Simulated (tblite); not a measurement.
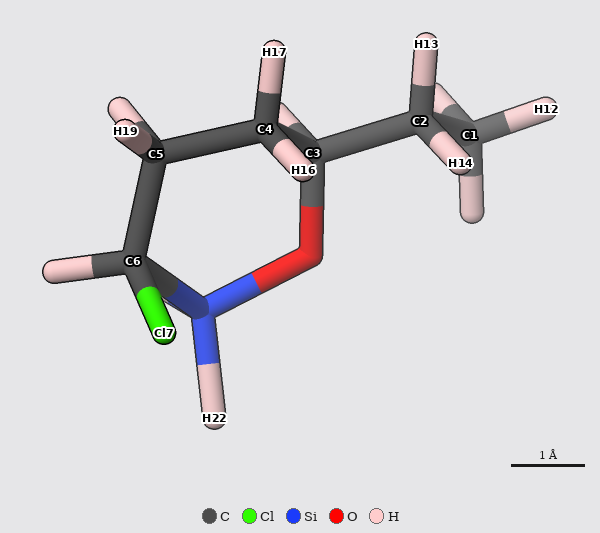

Fig. 1: The input geometry (stick view, seen at a tilt; atoms are numbered from 1 in the order of the input). Bond lengths as drawn: C–C 1.51 to 1.54 Å, C–Cl 1.79 Å, C–H 1.09 to 1.12 Å, C–O 1.43 Å, C–Si 1.87 Å, H–Si 1.48 to 1.49 Å and O–Si 1.68 Å.

Geometry relaxation, with input and output: C6H13ClOSi

C6H13ClOSi, computed with GFN2-xTB geometry optimisation, gas phase (tblite 0.8.0).

It belongs to a series of runs on one base structure; here: C replaced by Si.

**What the program printed**
```
step      E/eV     max force
  0    -813.14789    1.891
  1    -813.24723    0.652
  2    -813.27154    0.393
  3    -813.28506    0.324
  4    -813.29731    0.326
  5    -813.30664    0.279
  6    -813.31720    0.268
  7    -813.32491    0.214
  8    -813.33071    0.161
  9    -813.33485    0.168
 10    -813.33881    0.184
 11    -813.34290    0.173
 12    -813.34666    0.133
 13    -813.34948    0.111
 14    -813.35144    0.101
 15    -813.35297    0.109
 16    -813.35453    0.104
 17    -813.35639    0.120
 18    -813.35847    0.128
 19    -813.36045    0.097
 20    -813.36221    0.084
 21    -813.36399    0.090
 22    -813.36589    0.101
 23    -813.36771    0.090
 24    -813.36923    0.087
 25    -813.37055    0.075
 26    -813.37183    0.093
 27    -813.37288    0.083
 28    -813.37352    0.065
 29    -813.37392    0.058
 30    -813.37435    0.062
 31    -813.37486    0.080
 32    -813.37534    0.061
 33    -813.37566    0.038
 34    -813.37589    0.037
 35    -813.37611    0.040
 36    -813.37631    0.038
 37    -813.37645    0.020
 38    -813.37655    0.026
 39    -813.37666    0.028
 40    -813.37683    0.040
 41    -813.37705    0.036
 42    -813.37727    0.033
 43    -813.37745    0.038
 44    -813.37762    0.037
 45    -813.37781    0.033
 46    -813.37800    0.029
 47    -813.37819    0.037
 48    -813.37837    0.041
 49    -813.37858    0.039
 50    -813.37884    0.033
 51    -813.37913    0.034
 52    -813.37940    0.042
 53    -813.37965    0.045
 54    -813.37986    0.032
 55    -813.38000    0.025
 56    -813.38008    0.019
 57    -813.38014    0.023
 58    -813.38019    0.023
 59    -813.38024    0.019
 60    -813.38030    0.016
 61    -813.38034    0.016
 62    -813.38039    0.014
 63    -813.38042    0.014
 64    -813.38046    0.013
 65    -813.38051    0.016
 66    -813.38057    0.019
 67    -813.38064    0.018
 68    -813.38072    0.020
 69    -813.38082    0.026
 70    -813.38094    0.032
 71    -813.38106    0.023
 72    -813.38116    0.019
 73    -813.38124    0.018
 74    -813.38133    0.030
 75    -813.38141    0.027
 76    -813.38147    0.013
 77    -813.38150    0.010
```

**Trajectory as extended XYZ (Å, eV, eV/Å), 5 of the 78 frames kept, from step=0 to step=77**
```
22
Properties=species:S:1:pos:R:3:forces:R:3 step=0 energy=-813.14789
C    -2.9623    0.6666    0.2655   -0.8750   0.3580   0.0330
C    -1.9543   -0.4417    0.4372    0.3690  -0.1840   0.7100
C    -0.5722   -0.0963   -0.1553   -0.4910   0.0050   0.2010
C     0.3725   -1.2994   -0.0493    0.3970  -0.0680   0.7840
C     1.7380   -1.0587   -0.7044   -0.0370   0.1670  -0.4110
C     2.5166    0.1266   -0.1207    0.2980  -0.5230  -0.3520
Cl    3.1787   -0.3127    1.4880   -0.0060  -0.0920   0.0040
Si    1.4342    1.6409    0.1009   -1.6840   0.7770   0.3680
O    -0.0801    1.0618    0.5289    1.3090  -0.0670  -0.6120
H    -3.1173    0.9004   -0.7894    0.0690  -0.0160   0.0740
H    -2.6627    1.5821    0.7792    0.1140  -0.1860  -0.0980
H    -3.9415    0.3617    0.6812    0.4730   0.1020  -0.1750
H    -2.3433   -1.3586   -0.0072    0.1510   0.0000  -0.1760
H    -1.8363   -0.6412    1.5184    0.0860   0.0910  -0.3560
H    -0.7311    0.1640   -1.2178    0.1990  -0.0230   0.1500
H     0.5246   -1.5570    1.0280   -0.0990   0.3310  -0.6410
H    -0.0879   -2.1771   -0.5132   -0.0360   0.1920  -0.0310
H     1.5634   -0.8757   -1.7804    0.1150   0.1610   0.2890
H     2.3421   -1.9686   -0.6520   -0.0180   0.0010   0.1500
H     3.3897    0.3627   -0.7425   -0.1080  -0.2960   0.1100
H     1.2892    2.3367   -1.2048    0.1020  -0.2030   0.1710
H     1.9297    2.6029    1.1088   -0.3280  -0.5260  -0.1930
22
Properties=species:S:1:pos:R:3:forces:R:3 step=19 energy=-813.36045
C    -2.9517    0.6776    0.2697    0.0140   0.0140   0.0040
C    -1.9352   -0.4394    0.4715   -0.0360   0.0000  -0.0480
C    -0.5848   -0.1061   -0.1659   -0.0250  -0.0400   0.0130
C     0.3941   -1.2761   -0.0306   -0.0200   0.0310  -0.0290
C     1.7274   -1.0380   -0.7406    0.0000   0.0380   0.0100
C     2.5199    0.1196   -0.1457   -0.0210   0.0720   0.0270
Cl    3.1182   -0.3397    1.4821   -0.0010  -0.0740   0.0630
Si    1.3816    1.6516    0.0746    0.0480  -0.0100  -0.0430
O    -0.0654    1.0496    0.4585   -0.0100  -0.0210  -0.0370
H    -3.0895    0.8864   -0.7893    0.0080  -0.0290  -0.0040
H    -2.6061    1.5857    0.7540    0.0070   0.0310   0.0160
H    -3.9123    0.3944    0.6919   -0.0030   0.0130   0.0270
H    -2.3083   -1.3567    0.0129   -0.0020  -0.0410   0.0420
H    -1.7880   -0.6163    1.5398    0.0030   0.0170  -0.0720
H    -0.7396    0.1252   -1.2328    0.0150  -0.0720   0.0640
H     0.5780   -1.4441    1.0335   -0.0020  -0.0090  -0.0510
H    -0.0779   -2.1666   -0.4520    0.0310  -0.0010   0.0580
H     1.5402   -0.8153   -1.7950    0.0000   0.0530  -0.0120
H     2.3207   -1.9558   -0.6987    0.0010  -0.0040   0.0150
H     3.4255    0.2938   -0.7282   -0.0590   0.0000  -0.0360
H     1.3474    2.3163   -1.2359    0.0350   0.0440   0.0240
H     1.6954    2.4732    1.2254    0.0180  -0.0120  -0.0290
22
Properties=species:S:1:pos:R:3:forces:R:3 step=38 energy=-813.37655
C    -2.9414    0.6824    0.2710   -0.0060   0.0010   0.0050
C    -1.9401   -0.4473    0.4785    0.0000   0.0020  -0.0030
C    -0.6037   -0.1404   -0.2003    0.0020   0.0010   0.0010
C     0.4020   -1.2775   -0.0234    0.0000  -0.0080  -0.0110
C     1.7189   -1.0144   -0.7537    0.0050  -0.0080   0.0020
C     2.5147    0.1207   -0.1228    0.0000  -0.0090  -0.0010
Cl    3.0945   -0.4004    1.4968   -0.0090   0.0170  -0.0170
Si    1.3785    1.6533    0.0719   -0.0020  -0.0030   0.0060
O    -0.0971    1.0612    0.3423   -0.0030   0.0080  -0.0020
H    -3.1052    0.8565   -0.7905   -0.0110  -0.0120   0.0070
H    -2.5608    1.5980    0.7153    0.0000   0.0070  -0.0150
H    -3.8939    0.4373    0.7339   -0.0010  -0.0040   0.0080
H    -2.3327   -1.3775    0.0635   -0.0020  -0.0030   0.0100
H    -1.7671   -0.5914    1.5463    0.0090   0.0060  -0.0100
H    -0.7806    0.0165   -1.2753    0.0050   0.0140   0.0070
H     0.6037   -1.4034    1.0423   -0.0050   0.0060  -0.0140
H    -0.0451   -2.1985   -0.4002   -0.0040  -0.0150  -0.0050
H     1.5099   -0.7450   -1.7941    0.0140   0.0100   0.0120
H     2.3163   -1.9303   -0.7600   -0.0020  -0.0080   0.0100
H     3.4223    0.3016   -0.6988   -0.0030  -0.0010  -0.0010
H     1.4472    2.3801   -1.2025    0.0110   0.0020  -0.0010
H     1.6494    2.4380    1.2589    0.0030  -0.0030   0.0100
22
Properties=species:S:1:pos:R:3:forces:R:3 step=58 energy=-813.38019
C    -2.9575    0.6701    0.2708   -0.0040   0.0030  -0.0010
C    -1.9316   -0.4359    0.4840    0.0070   0.0020   0.0030
C    -0.6103   -0.1329   -0.2269    0.0140   0.0060   0.0030
C     0.3944   -1.2713   -0.0465    0.0060  -0.0060   0.0000
C     1.7244   -1.0161   -0.7556   -0.0050   0.0040   0.0010
C     2.5163    0.1172   -0.1175   -0.0010  -0.0090   0.0050
Cl    3.0845   -0.4068    1.5046    0.0000  -0.0020  -0.0030
Si    1.3886    1.6546    0.0814   -0.0040   0.0090   0.0010
O    -0.1013    1.0764    0.2958    0.0080   0.0080   0.0030
H    -3.1977    0.7741   -0.7852    0.0040  -0.0100  -0.0010
H    -2.5586    1.6154    0.6289   -0.0020   0.0020  -0.0080
H    -3.8724    0.4472    0.8142    0.0000   0.0000  -0.0030
H    -2.3190   -1.3859    0.1114   -0.0030   0.0010   0.0010
H    -1.7293   -0.5411    1.5510    0.0030  -0.0020   0.0050
H    -0.8013    0.0147   -1.3004   -0.0060   0.0010   0.0020
H     0.5823   -1.4011    1.0211    0.0000   0.0000  -0.0010
H    -0.0514   -2.1899   -0.4312   -0.0010  -0.0050  -0.0020
H     1.5360   -0.7501   -1.8004    0.0090   0.0010   0.0050
H     2.3172   -1.9358   -0.7431   -0.0160   0.0100  -0.0140
H     3.4277    0.2977   -0.6877   -0.0020  -0.0020   0.0040
H     1.5037    2.4190   -1.1677   -0.0040  -0.0090   0.0060
H     1.6448    2.3998    1.2984   -0.0020   0.0010  -0.0070
22
Properties=species:S:1:pos:R:3:forces:R:3 step=77 energy=-813.38150
C    -2.9652    0.6573    0.2572   -0.0030   0.0000  -0.0010
C    -1.9249   -0.4284    0.5026    0.0010   0.0040   0.0000
C    -0.6091   -0.1242   -0.2177    0.0040   0.0000   0.0000
C     0.3917   -1.2684   -0.0572    0.0060  -0.0030  -0.0010
C     1.7207   -1.0058   -0.7650    0.0050  -0.0020   0.0000
C     2.5200    0.1100   -0.1060   -0.0030   0.0040  -0.0020
Cl    3.0723   -0.4367    1.5134   -0.0060  -0.0010   0.0020
Si    1.3988    1.6521    0.0908   -0.0030   0.0090   0.0000
O    -0.0920    1.0792    0.3111   -0.0020   0.0020   0.0080
H    -3.2268    0.7048   -0.7978    0.0050   0.0010  -0.0010
H    -2.5675    1.6227    0.5591   -0.0070  -0.0040   0.0000
H    -3.8678    0.4549    0.8282    0.0000  -0.0010   0.0020
H    -2.3006   -1.3934    0.1574    0.0010   0.0050  -0.0020
H    -1.7185   -0.5028    1.5716    0.0000   0.0100   0.0000
H    -0.8089    0.0349   -1.2878   -0.0060  -0.0070  -0.0010
H     0.5808   -1.4160    1.0079    0.0040  -0.0040  -0.0020
H    -0.0585   -2.1790   -0.4560    0.0030  -0.0030   0.0000
H     1.5320   -0.7153   -1.8032    0.0000  -0.0030   0.0030
H     2.3074   -1.9285   -0.7757   -0.0020  -0.0070  -0.0040
H     3.4373    0.2891   -0.6670   -0.0020  -0.0010  -0.0030
H     1.5142    2.4030   -1.1659   -0.0010   0.0030  -0.0020
H     1.6542    2.4101    1.2991    0.0030  -0.0040   0.0050
```

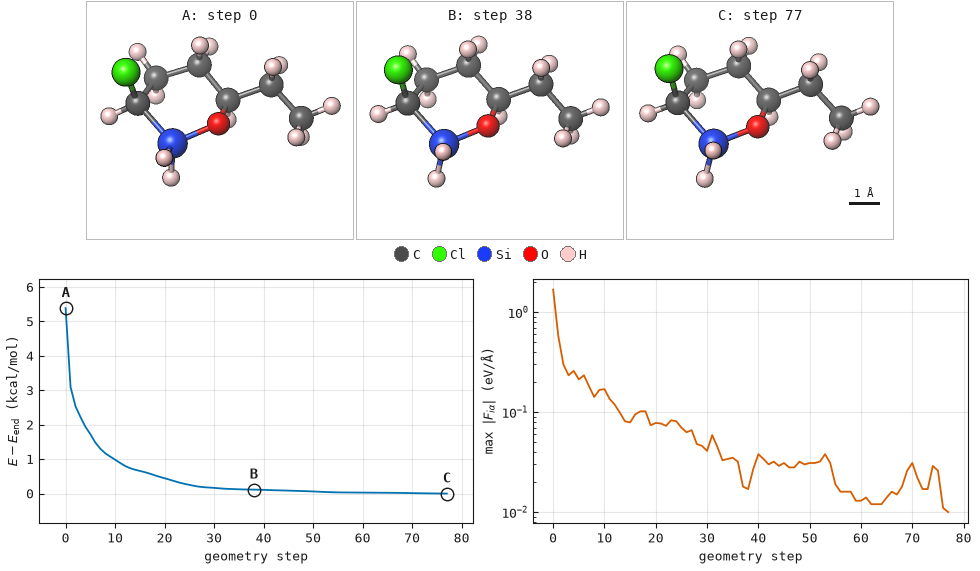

Fig. 2: Frames of the relaxation (ball-and-stick view, seen at a tilt) above the curves, on which the letters mark them (steps are counted from 0).

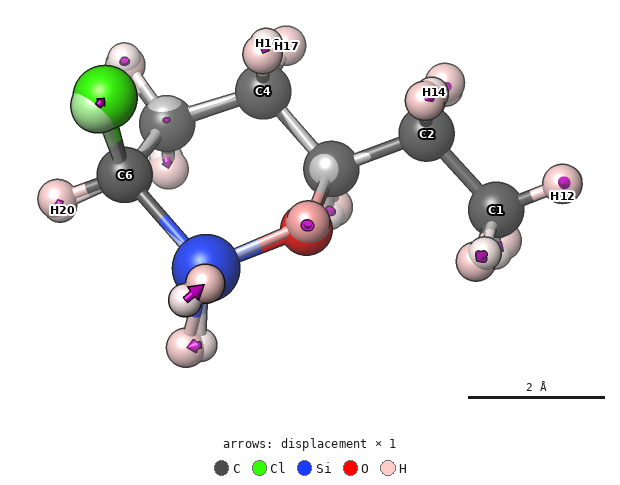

Fig. 3: Start (faint) and end (solid) with the displacements as pink arrows, at true length (ball-and-stick view, seen at a tilt). The two geometries are laid on each other by the best rigid fit. The largest move after the best rigid fit is that of H22, 0.39 Å. Largest moves by element: H 0.39 Å, O 0.22 Å, Cl 0.16 Å, C 0.08 Å, Si 0.04 Å. Distances before and after: Si8–O9 1.677 → 1.612 Å, C6–Si8 1.875 → 1.917 Å, Si8–H22 1.479 → 1.449 Å, C4–H16 1.118 → 1.092 Å. Among the angles that change: C3–O9–Si8 117.9° → 126.2°, O9–Si8–H22 110.7° → 103.6°, H21–Si8–H22 109.1° → 115.6°. After 77 geometry steps the energy has fallen by 5.39 kcal/mol. Largest force component: 1.7 eV/Å at the start, 0.01 eV/Å at the end. (Atoms are counted from 1 in the order of the input.)

This output came from the following input.

**Input file**
```
{"job": {"kind": "relax", "xc": "GFN2-xTB", "basis": "xTB"}, "charge": 0, "multiplicity": 1}
C     -2.962300     0.666600     0.265500
C     -1.954300    -0.441700     0.437200
C     -0.572200    -0.096300    -0.155300
C      0.372500    -1.299400    -0.049300
C      1.738000    -1.058700    -0.704400
C      2.516600     0.126600    -0.120700
Cl     3.178700    -0.312700     1.488000
Si     1.434200     1.640900     0.100900
O     -0.080100     1.061800     0.528900
H     -3.117300     0.900400    -0.789400
H     -2.662700     1.582100     0.779200
H     -3.941500     0.361700     0.681200
H     -2.343300    -1.358600    -0.007200
H     -1.836300    -0.641200     1.518400
H     -0.731100     0.164000    -1.217800
H      0.524600    -1.557000     1.028000
H     -0.087900    -2.177100    -0.513200
H      1.563400    -0.875700    -1.780400
H      2.342100    -1.968600    -0.652000
H      3.389700     0.362700    -0.742500
H      1.289200     2.336700    -1.204800
H      1.929700     2.602900     1.108800
```

The first line tells a small driver script what to run in tblite; the rest is the geometry in Å.

Command:
```bash
OMP_NUM_THREADS=1 python <driver script> task.json out
```

**Summary**

```csv
quantity,value
outcome,converged
total energy,−813.3815 eV
hardware,"1 CPU thread, shared host"
wall time,1.3 s
peak memory,0.18 GiB
```

Hardware used: one thread of Arm Neoverse N1. The machine was shared with other jobs.
